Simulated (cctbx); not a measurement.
# What bonding does to the structure factors of Mg

Mg in the hexagonal space group P6₃/mmc; a = 3.190 Å and c = 5.188 Å. Static structure factors of the conventional cell, from a density by PBE in GPAW (a 450 eV cutoff and 8 × 8 × 5 k-points), are set against those of free spherical atoms at the same places. The cell and the atoms were relaxed with PBE first.

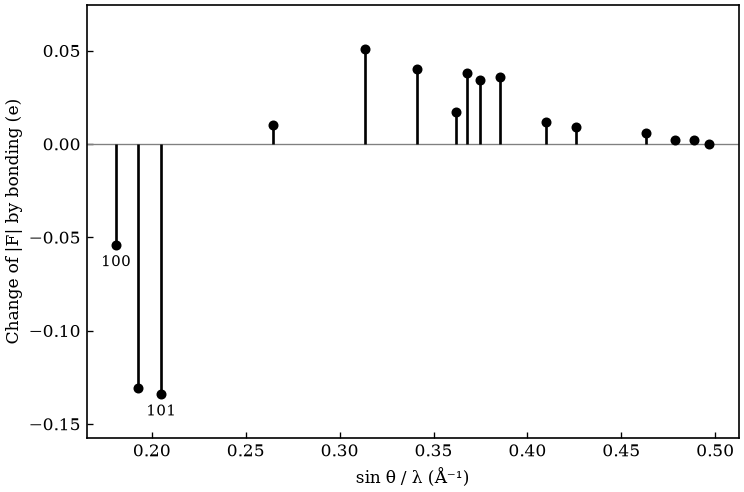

Among the reflections shown the largest change is on 101: |F| goes from 14.99 to 14.86 e, a change of −0.9 %. Past 0.31 Å⁻¹ no reflection shown changes by more than 0.06 e. Bonding rearranges the outer electrons, which are spread out and therefore scatter to small angles alone.

Unless a measurement is named, the values are calculated.

Measured cost of this study's runs, whether or not they are used above (Mg), on shared hosts:

| program | run | level | atoms | k-mesh | cutoff | hardware | wall time |
| --- | --- | --- | --- | --- | --- | --- | --- |
| GPAW | SCF and density | PBE | 2 | 8×8×5 | 450 eV | 4 MPI ranks of Intel Xeon Platinum 8259CL at 2.50GHz (Skylake/Cascade Lake) | 6.6 s |
| cctbx | structure factors | – | – | – | – | 1 thread of Intel Xeon Platinum 8259CL at 2.50GHz (Skylake/Cascade Lake) | 0.29 s |

Each time is that of one step. Some steps read the files of earlier runs, which need not all be listed here.
